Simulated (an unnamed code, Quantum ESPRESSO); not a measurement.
**Quantum ESPRESSO and the unnamed code on the carriers of TiO2 (invented, CdI2 type)**

Aim: do two plane-wave programs agree on the gap, masses and deformation potentials of TiO2 (invented, CdI2 type)?

Main program and level: Quantum ESPRESSO 7.5 and the unnamed code; DFT PBE, scalar-relativistic, plane waves, GBRV ultrasoft pseudopotentials, in the first sound run; inputs show where later runs differ.

**1. The starting structure**

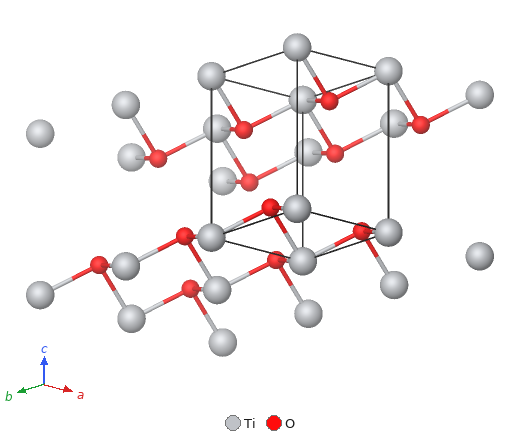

Start, viewed from a free direction; titanium light grey, oxygen red. 2×3×1 cells are drawn. Bonds to atoms that aren't drawn are left out. Some periodic images of atoms are drawn too.

As a file:

```cif
data_structure
_symmetry_space_group_name_H-M 'P-3m1'
_symmetry_Int_Tables_number 164
_cell_length_a 2.9907
_cell_length_b 2.9907
_cell_length_c 5.4967
_cell_angle_alpha 90.000
_cell_angle_beta 90.000
_cell_angle_gamma 120.000
_cell_volume 42.58
loop_
_atom_site_label
_atom_site_type_symbol
_atom_site_symmetry_multiplicity
_atom_site_Wyckoff_symbol
_atom_site_fract_x
_atom_site_fract_y
_atom_site_fract_z
_atom_site_occupancy
Ti1 Ti 1 a 0.00000 0.00000 0.00000 1
O1 O 2 d 0.33333 0.66667 0.17573 1
```

**2. Ground state, Quantum ESPRESSO**

The self-consistent density of the unstrained cell, on which its band runs build.

The input, scf.in:

```
&CONTROL
  calculation = 'scf'
  prefix      = 'x'
  outdir      = './tmp'
  pseudo_dir  = './pseudo'
  tprnfor     = .true.
  tstress     = .true.
/
&SYSTEM
  ibrav       = 0
  nat         = 3
  ntyp        = 2
  ecutwfc     = 45.0
  ecutrho     = 270.0
  occupations = 'fixed'
  nbnd        = 14
/
&ELECTRONS
  conv_thr         = 1.0d-12
  mixing_beta      = 0.7
  electron_maxstep = 100
/
ATOMIC_SPECIES
 Ti     47.8670  Ti.upf
 O      15.9990  O.upf
CELL_PARAMETERS angstrom
     2.990746826    0.000000000    0.000000000
    -1.495373413    2.590062728    0.000000000
     0.000000000    0.000000000    5.496740465
ATOMIC_POSITIONS crystal
 Ti     0.000000000   0.000000000   0.000000000
 O      0.333333333   0.666666667   0.175730011
 O      0.666666667   0.333333333   0.824269989
K_POINTS automatic
 9 9 6 0 0 0
```

On the command line:

```bash
> OMP_NUM_THREADS=1 mpirun -n 4 pw.x -nk 4 -in scf.in > scf.out
```

The program printed:

```text
Program PWSCF v.7.5

     This program is part of the open-source Quantum ESPRESSO suite
     for quantum simulation of materials; please cite
         "P. Giannozzi et al., J. Phys.:Condens. Matter 21 395502 (2009);
         "P. Giannozzi et al., J. Phys.:Condens. Matter 29 465901 (2017);
         "P. Giannozzi et al., J. Chem. Phys. 152 154105 (2020);
     in publications or presentations arising from this work. More details at

     Message from routine setup:
     using ibrav=0 with symmetry is DISCOURAGED, use correct ibrav instead

     G-vector sticks info
     --------------------
     sticks:   dense  smooth     PW     G-vecs:    dense   smooth      PW
     Sum         595     397    121                21445    11721    2065

     Using Slab Decomposition

     bravais-lattice index     =            0
     lattice parameter (alat)  =       5.6517  a.u.
     unit-cell volume          =     287.3371 (a.u.)^3
     number of atoms/cell      =            3
     number of atomic types    =            2
     number of electrons       =        24.00
     number of Kohn-Sham states=           14
     kinetic-energy cutoff     =      45.0000  Ry
     charge density cutoff     =     270.0000  Ry
     scf convergence threshold =      1.0E-12
     mixing beta               =       0.7000
     number of iterations used =            8  plain     mixing
     Exchange-correlation= SLA  PW   PBE  PBE
                           (   1   4   3   4   0   0   0)

     celldm(1)=   5.651692  celldm(2)=   0.000000  celldm(3)=   0.000000
     celldm(4)=   0.000000  celldm(5)=   0.000000  celldm(6)=   0.000000

     crystal axes: (cart. coord. in units of alat)
               a(1) = (   1.000000   0.000000   0.000000 )
               a(2) = (  -0.500000   0.866025   0.000000 )
               a(3) = (   0.000000   0.000000   1.837916 )

     reciprocal axes: (cart. coord. in units 2 pi/alat)
               b(1) = (  1.000000  0.577350 -0.000000 )
               b(2) = (  0.000000  1.154701  0.000000 )
               b(3) = (  0.000000 -0.000000  0.544095 )

     PseudoPot. # 1 for Ti read from file:
     ./pseudo/Ti.upf
     Pseudo is Ultrasoft + core correction, Zval = 12.0
     Using radial grid of  851 points,  6 beta functions with:
                l(1) =   0
                l(2) =   0
                l(3) =   1
                l(4) =   1
                l(5) =   2
                l(6) =   2
     Q(r) pseudized with  6 coefficients,  rinner =    1.000   1.000   1.000
                                                       1.000   1.000

     PseudoPot. # 2 for O  read from file:
     ./pseudo/O.upf
     Pseudo is Ultrasoft + core correction, Zval =  6.0
     Using radial grid of  737 points,  5 beta functions with:
                l(1) =   0
                l(2) =   0
                l(3) =   1
                l(4) =   1
                l(5) =   2
     Q(r) pseudized with  8 coefficients,  rinner =    0.900   0.900   0.900
                                                       0.900   0.900

     atomic species   valence    mass     pseudopotential
     Ti               12.00    47.86700     Ti( 1.00)
     O                 6.00    15.99900     O ( 1.00)

     12 Sym. Ops., with inversion, found

   Cartesian axes

     site n.     atom                  positions (alat units)
         1        Ti     tau(   1) = (   0.0000000   0.0000000   0.0000000  )
         2        O      tau(   2) = (  -0.0000000   0.5773503   0.3229769  )
         3        O      tau(   3) = (   0.5000000   0.2886751   1.5149387  )

     number of k points=    62
                       cart. coord. in units 2pi/alat
        k(    1) = (   0.0000000   0.0000000   0.0000000), wk =   0.0041152
        k(    2) = (   0.0000000   0.0000000   0.0906824), wk =   0.0082305
        k(    3) = (   0.0000000   0.0000000   0.1813649), wk =   0.0082305
        k(    4) = (   0.0000000   0.0000000  -0.2720473), wk =   0.0041152
        k(    5) = (   0.0000000   0.1283001   0.0000000), wk =   0.0246914
        k(    6) = (   0.0000000   0.1283001   0.0906824), wk =   0.0246914
        k(    7) = (   0.0000000   0.1283001   0.1813649), wk =   0.0246914
        k(    8) = (   0.0000000   0.1283001  -0.2720473), wk =   0.0246914
        k(    9) = (   0.0000000   0.2566001   0.0000000), wk =   0.0246914
        k(   10) = (   0.0000000   0.2566001   0.0906824), wk =   0.0246914
        k(   11) = (   0.0000000   0.2566001   0.1813649), wk =   0.0246914
        k(   12) = (   0.0000000   0.2566001  -0.2720473), wk =   0.0246914
        k(   13) = (   0.0000000   0.3849002   0.0000000), wk =   0.0246914
        k(   14) = (   0.0000000   0.3849002   0.0906824), wk =   0.0246914
        k(   15) = (   0.0000000   0.3849002   0.1813649), wk =   0.0246914
        k(   16) = (   0.0000000   0.3849002  -0.2720473), wk =   0.0246914
[...]
k(   55) = (   0.0000000   0.5132002  -0.0906824), wk =   0.0246914
        k(   56) = (   0.0000000   0.5132002  -0.1813649), wk =   0.0246914
        k(   57) = (  -0.1111111   0.3207501  -0.0906824), wk =   0.0493827
        k(   58) = (  -0.1111111   0.3207501  -0.1813649), wk =   0.0493827
        k(   59) = (  -0.1111111   0.4490502  -0.0906824), wk =   0.0493827
        k(   60) = (  -0.1111111   0.4490502  -0.1813649), wk =   0.0493827
        k(   61) = (  -0.2222222   0.5132002  -0.0906824), wk =   0.0493827
        k(   62) = (  -0.2222222   0.5132002  -0.1813649), wk =   0.0493827

     Dense  grid:    21445 G-vectors     FFT dimensions: (  30,  30,  60)

     Smooth grid:    11721 G-vectors     FFT dimensions: (  25,  25,  45)

     Check: negative core charge=   -0.000005

     Initial potential from superposition of free atoms

     starting charge      23.0000, renormalised to      24.0000

     negative rho (up, down):  1.256E-03 0.000E+00
     Starting wfcs are   18 randomized atomic wfcs

     per-process dynamical memory:    27.6 Mb

     Self-consistent Calculation

     iteration #  1     ecut=    45.00 Ry     beta= 0.70
     Davidson diagonalization with overlap
     ethr =  1.00E-02,  avg # of iterations =  2.0

     negative rho (up, down):  1.408E-03 0.000E+00

     total energy              =    -183.88308365 Ry
     estimated scf accuracy    <       0.55465858 Ry

     iteration #  2     ecut=    45.00 Ry     beta= 0.70
     Davidson diagonalization with overlap
     ethr =  2.31E-03,  avg # of iterations =  5.8

     negative rho (up, down):  1.068E-03 0.000E+00

     total energy              =    -182.27089647 Ry
     estimated scf accuracy    <      14.92308840 Ry

[...]
0.3858   3.4695   3.8115   3.8115   6.7009   6.7009

          k = 0.0000 0.0000 0.1814 (  1420 PWs)   bands (ev):

   -52.3322 -28.6051 -28.3245 -28.3245 -13.3731 -11.6138   0.3868   0.3868
     0.4210   3.2428   3.8088   3.8088   6.7000   6.7000

          k = 0.0000 0.0000-0.2720 (  1426 PWs)   bands (ev):

   -52.3322 -28.6052 -28.3245 -28.3245 -13.3688 -11.6206   0.3873   0.3873
     0.4885   3.1257   3.8074   3.8074   6.6995   6.6995

          k = 0.0000 0.1283 0.0000 (  1451 PWs)   bands (ev):

   -52.3240 -28.5903 -28.3948 -28.3377 -13.2276 -11.6752   0.3262   0.4251
     0.5099   3.2033   3.5563   3.7841   6.8662   6.9768

          k = 0.0000 0.1283 0.0907 (  1456 PWs)   bands (ev):

   -52.3240 -28.5904 -28.3948 -28.3377 -13.2236 -11.6810   0.2983   0.4970
     0.5094   3.2145   3.5579   3.6868   6.8659   6.9760

          k = 0.0000 0.1283 0.1814 (  1452 PWs)   bands (ev):

   -52.3240 -28.5904 -28.3948 -28.3377 -13.2152 -11.6932   0.2897   0.5102
     0.6002   3.2161   3.5145   3.5554   6.8573   6.9755

          k = 0.0000 0.1283-0.2720 (  1442 PWs)   bands (ev):

   -52.3240 -28.5905 -28.3948 -28.3377 -13.2108 -11.6996   0.2934   0.5117
     0.6481   3.1851   3.4598   3.5514   6.8493   6.9757

          k = 0.0000 0.2566 0.0000 (  1461 PWs)   bands (ev):

   -52.3030 -28.5766 -28.5451 -28.3709 -12.8337 -11.8633   0.2815   0.8161
     0.8713   2.1054   3.0945   4.0176   7.0743   7.4530

          k = 0.0000 0.2566 0.0907 (  1460 PWs)   bands (ev):

   -52.3030 -28.5766 -28.5452 -28.3709 -12.8314 -11.8659   0.2372   0.8140
     0.9256   2.1264   3.0987   3.9840   7.0738   7.4528

          k = 0.0000 0.2566 0.1814 (  1456 PWs)   bands (ev):

   -52.3030 -28.5766 -28.5452 -28.3709 -12.8242 -11.8748   0.2007   0.8142
     0.9856   2.1739   3.0978   3.8997   7.0561   7.4533

          k = 0.0000 0.2566-0.2720 (  1452 PWs)   bands (ev):

   -52.3030 -28.5766 -28.5452 -28.3709 -12.8191 -11.8812   0.2016   0.8164
     1.0000   2.1979   3.0927   3.8503   7.0395   7.4539

          k = 0.0000 0.3849 0.0000 (  1446 PWs)   bands (ev):

   -52.2789 -28.7632 -28.5070 -28.4084 -12.4861 -11.9527   0.0909   1.0785
     1.1085   1.8978   2.8073   3.7932   7.1245   7.7109

          k = 0.0000 0.3849 0.0907 (  1461 PWs)   bands (ev):

   -52.2789 -28.7632 -28.5071 -28.4084 -12.4890 -11.9489   0.0631   1.0601
     1.1045   1.9429   2.8137   3.8269   7.1198   7.7108

          k = 0.0000 0.3849 0.1814 (  1461 PWs)   bands (ev):

   -52.2789 -28.7632 -28.5071 -28.4084 -12.4868 -11.9511   0.0308   1.0296
     1.1024   2.0441   2.8165   3.8222   7.1055   7.7117

          k = 0.0000 0.3849-0.2720 (  1464 PWs)   bands (ev):

   -52.2790 -28.7632 -28.5071 -28.4084 -12.4815 -11.9572   0.0252   1.0180
     1.1041   2.1019   2.8129   3.7822   7.0959   7.7126

          k = 0.0000 0.5132 0.0000 (  1466 PWs)   bands (ev):

[...]
k = 0.0000 0.5132 0.0907 (  1457 PWs)   bands (ev):

[...]
k = 0.0000 0.5132 0.1814 (  1464 PWs)   bands (ev):

[...]
k = 0.0000 0.5132-0.2720 (  1458 PWs)   bands (ev):

[...]
k = 0.1111 0.1925 0.0000 (  1456 PWs)   bands (ev):

[...]
k = 0.1111 0.1925-0.2720 (  1452 PWs)   bands (ev):

[...]
k = 0.1111 0.3208-0.2720 (  1458 PWs)   bands (ev):

[...]
k = 0.1111 0.4491-0.2720 (  1468 PWs)   bands (ev):

[...]
k = 0.1111 0.5774-0.2720 (  1466 PWs)   bands (ev):

[...]
k = 0.2222 0.3849 0.0907 (  1473 PWs)   bands (ev):

[...]
k = 0.2222 0.3849 0.1814 (  1467 PWs)   bands (ev):

[...]
k = 0.2222 0.3849-0.2720 (  1486 PWs)   bands (ev):

[...]
k = 0.2222 0.5132 0.0000 (  1471 PWs)   bands (ev):

[...]
k = 0.2222 0.5132 0.0907 (  1473 PWs)   bands (ev):

[...]
k = 0.2222 0.5132 0.1814 (  1478 PWs)   bands (ev):

[...]
k = 0.2222 0.5132-0.2720 (  1482 PWs)   bands (ev):

[...]
k = 0.3333 0.5774 0.0000 (  1476 PWs)   bands (ev):

[...]
k = 0.3333 0.5774 0.0907 (  1473 PWs)   bands (ev):

[...]
k = 0.3333 0.5774 0.1814 (  1482 PWs)   bands (ev):

[...]
k = 0.3333 0.5774-0.2720 (  1506 PWs)   bands (ev):

[...]
k = 0.0000 0.1283-0.0907 (  1456 PWs)   bands (ev):

[...]
k = 0.0000 0.1283-0.1814 (  1452 PWs)   bands (ev):

[...]
k = 0.0000 0.2566-0.0907 (  1460 PWs)   bands (ev):

[...]
k = 0.0000 0.2566-0.1814 (  1456 PWs)   bands (ev):

[...]
k = 0.0000 0.3849-0.0907 (  1461 PWs)   bands (ev):

[...]
k = 0.0000 0.3849-0.1814 (  1461 PWs)   bands (ev):

[...]
k = 0.0000 0.5132-0.0907 (  1457 PWs)   bands (ev):

   -52.2632 -28.8850 -28.4785 -28.4327 -12.4683 -11.7840  -0.3770   1.2204
[...]
k = 0.0000 0.5132-0.1814 (  1464 PWs)   bands (ev):

   -52.2632 -28.8850 -28.4785 -28.4327 -12.4705 -11.7812  -0.3958   1.2157
[...]
k =-0.1111 0.3208-0.0907 (  1463 PWs)   bands (ev):

   -52.2868 -28.6789 -28.5244 -28.4166 -12.5337 -11.9936   0.3352   0.8164
[...]
k =-0.1111 0.3208-0.1814 (  1461 PWs)   bands (ev):

   -52.2868 -28.6789 -28.5244 -28.4166 -12.5278 -12.0001   0.2871   0.8068
     1.1775   2.0568   2.6095   3.9196   7.2875   7.5901

          k =-0.1111 0.4491-0.0907 (  1464 PWs)   bands (ev):

   -52.2669 -28.8220 -28.4894 -28.4601 -12.3715 -11.9280  -0.0204   0.8461
     1.5167   2.2325   2.4806   3.5268   7.1692   7.7548

          k =-0.1111 0.4491-0.1814 (  1469 PWs)   bands (ev):

   -52.2669 -28.8220 -28.4894 -28.4601 -12.3724 -11.9267  -0.0433   0.8251
     1.5022   2.3046   2.4835   3.5480   7.1644   7.7549

          k =-0.2222 0.5132-0.0907 (  1473 PWs)   bands (ev):

   -52.2563 -28.8061 -28.5823 -28.4673 -12.2179 -11.9552   0.2062   0.6277
     1.6104   2.2507   2.4722   3.2295   7.0278   7.8357

          k =-0.2222 0.5132-0.1814 (  1478 PWs)   bands (ev):

   -52.2563 -28.8061 -28.5823 -28.4673 -12.2195 -11.9535   0.1909   0.6101
     1.6216   2.2446   2.5054   3.2429   7.0376   7.8401

     highest occupied, lowest unoccupied level (ev):     4.0186    6.6995

!    total energy              =    -184.20122635 Ry
     estimated scf accuracy    <          6.8E-13 Ry

     The total energy is the sum of the following terms:
     one-electron contribution =    -149.86590385 Ry
     hartree contribution      =      82.75971046 Ry
     xc contribution           =     -32.59553019 Ry
     ewald contribution        =     -84.49950276 Ry

     convergence has been achieved in  29 iterations

     negative rho (up, down):  1.184E-03 0.000E+00

     Forces acting on atoms (cartesian axes, Ry/au):

     atom    1 type  1   force =     0.00000000    0.00000000    0.00000000
     atom    2 type  2   force =    -0.00000000    0.00000000   -0.00011894
     atom    3 type  2   force =     0.00000000    0.00000000    0.00011894

     Total force =     0.000168     Total SCF correction =     0.000001

     Computing stress (Cartesian axis) and pressure

     negative rho (up, down):  1.184E-03 0.000E+00
          total   stress  (Ry/bohr**3)                   (kbar)     P=       -0.66
  -0.00000471  -0.00000000   0.00000000           -0.69       -0.00        0.00
  -0.00000000  -0.00000471   0.00000000           -0.00       -0.69        0.00
   0.00000000   0.00000000  -0.00000408            0.00        0.00       -0.60

     Writing all to output data dir ./tmp/x.save/ :
     XML data file, charge density, pseudopotentials, collected wavefunctions

   JOB DONE.
```

The job ended after 12 s (4 MPI ranks of Arm Neoverse V2, shared host; peak memory 0.09 GiB).

Numbers from this step:

```
free energy                  : -2506.1854 eV
energy per atom              : -835.3951 eV
volume per atom              : 14.19 Å³
pressure                     : -0.06600 GPa
gap on the ground-state mesh : 2.681 eV
```

At this level the gap is 2.68 eV on the k-mesh of the self-consistent run, which can miss the band edges.

(Part 1 of 4 ends here.)

[Launcher and loader lines and one remark on files are left out of these logs.]

[Logs are printed without paths, hosts, clocks, repeated set-up lines and the standing remarks that a program may print on its own settings, such as how far it seeks lower states.]

[Hosts, paths, dates, database ids (printed as entryN), source tags and the programs' standing remarks are cut or masked in the printed files.]
